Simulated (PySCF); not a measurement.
## Electronic structure of C9H11InO2 (InMe2(trop)) in real space

```xyz
23

In    1.7451    0.0548    1.6085
C     0.8799    0.0659    3.5749
H    -0.0571    0.6403    3.5455
H     1.5523    0.5106    4.3216
H     0.6496   -0.9670    3.8754
C     3.6720    0.0614    0.6596
H     3.6652   -0.6730   -0.1587
H     4.4805   -0.1872    1.3608
H     3.8615    1.0582    0.2351
O     0.4476    1.3235    0.3651
C    -0.3916    0.7352   -0.3892
C    -1.2564    1.5232   -1.1810
C    -2.2545    1.1783   -2.0829
C    -2.7056   -0.0782   -2.4807
C    -2.2247   -1.3070   -2.0338
C    -1.2197   -1.5913   -1.1187
C    -0.3757   -0.7515   -0.3583
O     0.4738   -1.2890    0.4216
H    -1.0809    2.5924   -1.0317
H    -2.7605    2.0301   -2.5488
H    -3.5152   -0.1024   -3.2142
H    -2.7094   -2.1886   -2.4655
H    -1.0188   -2.6490   -0.9262
```

Geometry: PBE0-D3(BJ)/def2-SVP; core potentials replace the inner electrons of In.

Level of theory: PBE0/def2-SVPD, SCF density, gas phase, scalar-relativistic core potentials on the heavy atoms in PySCF 2.14.0.

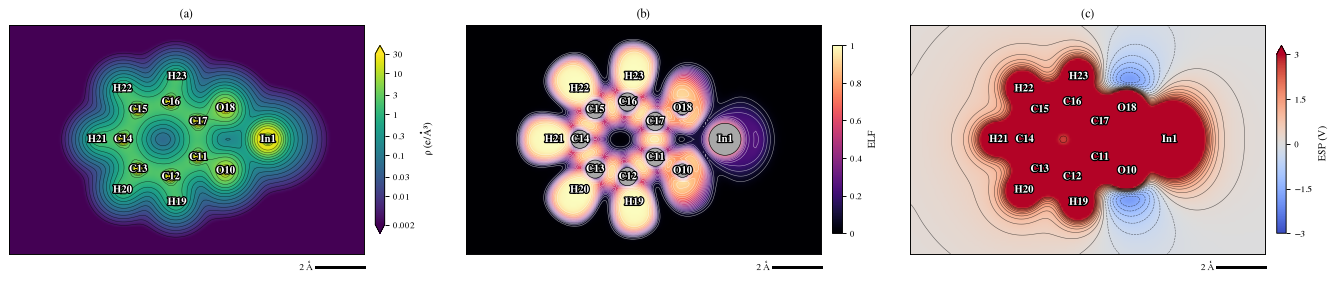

Figure 1. (a) electron density; (b) electron localisation function; (c) molecular electrostatic potential on the plane of atoms C17, C16 and H23. Grey discs cover the atomic cores in the ELF map.

Q: Interpret the plot.

A:
- The section cuts through In, O, C and H sites.
- C–O (1.27 Å): ρ at the midpoint is about 2.8 e/Å³; the ELF peaks at about 0.90 between the atoms (a short, strongly polar bond).
- C–C (1.39 Å): ρ is about 2.1 e/Å³ halfway; the ELF peaks at about 0.95 between the atoms, as expected for localised, covalent bonding.
- In–O (2.20 Å): ρ is about 0.44 e/Å³ halfway; the ELF peaks at about 0.90 in the valence shell of O, 0.6 Å from its nucleus, and drops to about 0.10 between the two atoms.
- C–H (1.09 Å): the density is about 2 e/Å³ at the midpoint; the ELF climbs to about 1 towards the hydrogen, as it does in any bond to H; an ordinary covalent bond to hydrogen.
- C–C (1.49 Å): ρ at the midpoint is about 1.8 e/Å³; the ELF peaks at about 0.95 between the atoms; localised, covalent bonding.
- The ELF also peaks beside O10 and O18, away from the bonds: lone-pair regions.
- In this plane, outside the dense part of the molecule, the potential is most negative (−1.8 V) near O10.

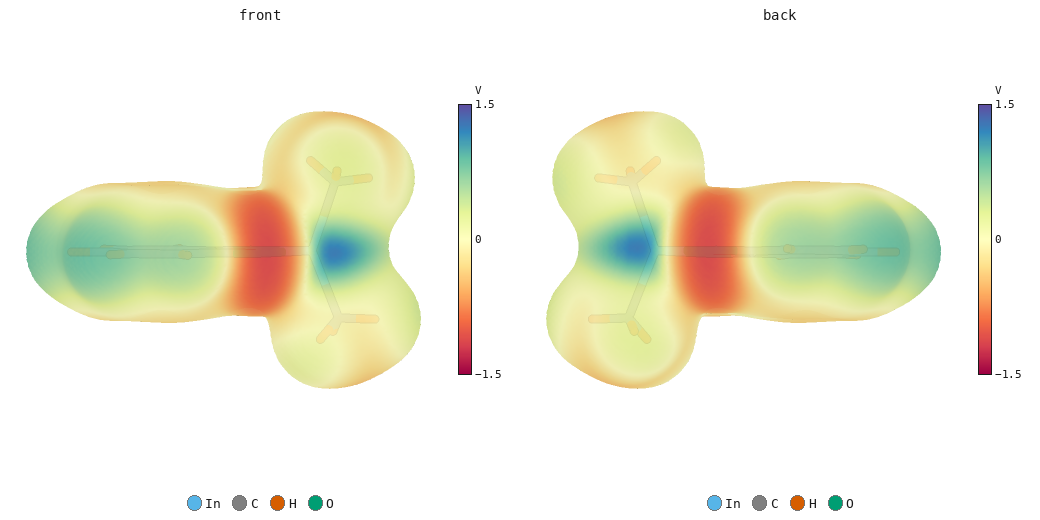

Figure 2. The molecular electrostatic potential painted on the density surface at 0.001 e/bohr³, seen from the front and from behind; red is negative and blue positive.

Q: Which sites attract a positive test charge, and which a negative one?

A: A positive charge is drawn to the negative regions and a negative charge to the positive ones. The most negative region (about −1.1 V) lies over O10 and O18, the most positive (about +1.2 V) over In1.

The TDDFT PBE0/def2-SVPD run behind this (23 atoms in its input) took 62 s of wall time on 2 threads of AMD EPYC 9R45, with a peak memory of 2.3 GiB. The host was shared with other jobs.
